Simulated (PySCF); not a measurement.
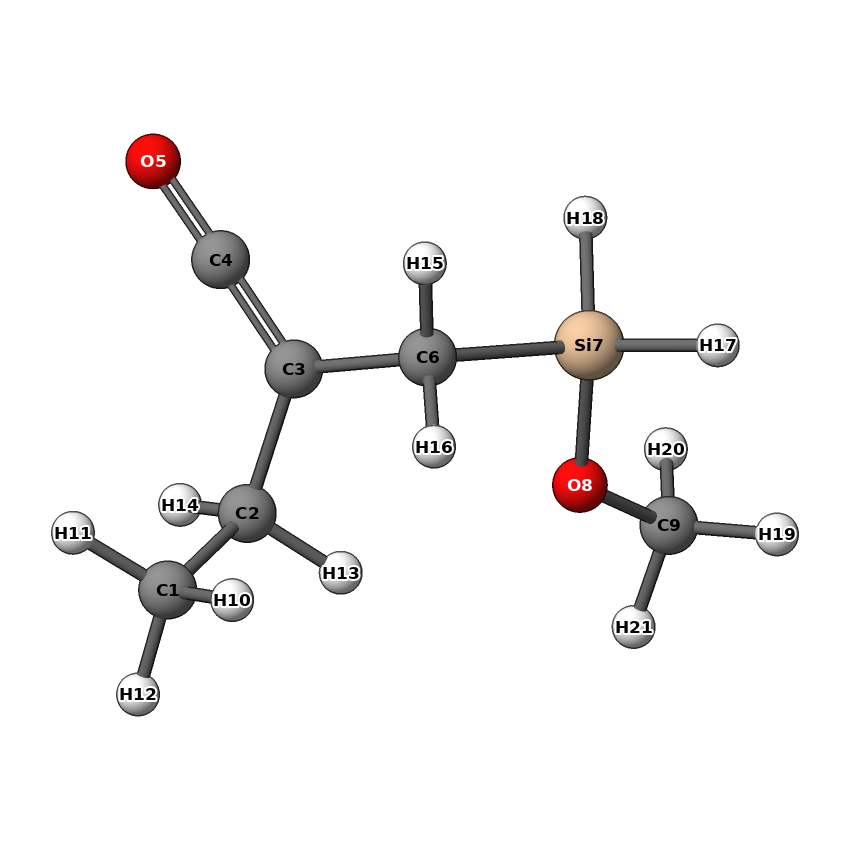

The questions are on isotropic NMR shieldings of the H atoms. The geometry was computed by an optimisation with GFN2-xTB. No frequency run is at hand to confirm it as a minimum. Level of theory: GIAO PBE0/pcSseg-1 NMR shielding, non-relativistic, gas phase (PySCF 2.14.0).

List the isotropic NMR shieldings of the H atoms.

| atom | σ (ppm) |
| --- | --- |
| H10 | 30.31 |
| H11 | 30.85 |
| H12 | 30.58 |
| H13 | 29.37 |
| H14 | 29.53 |
| H15 | 30.65 |
| H16 | 30.38 |
| H17 | 26.61 |
| H18 | 26.89 |
| H19 | 28.01 |
| H20 | 28.00 |
| H21 | 27.69 |

The geometry is semi-empirical. Around Si such bond lengths and angles can be off by a tenth of an ångström or more and by several degrees, and values that hang on the shape move with them.

Timing: the PBE0/pcSseg-1 NMR shielding run behind this (21 atoms in its input) took 86 s on one thread of Arm Neoverse N1, with a peak memory of 1 GiB. The host was shared with other jobs.
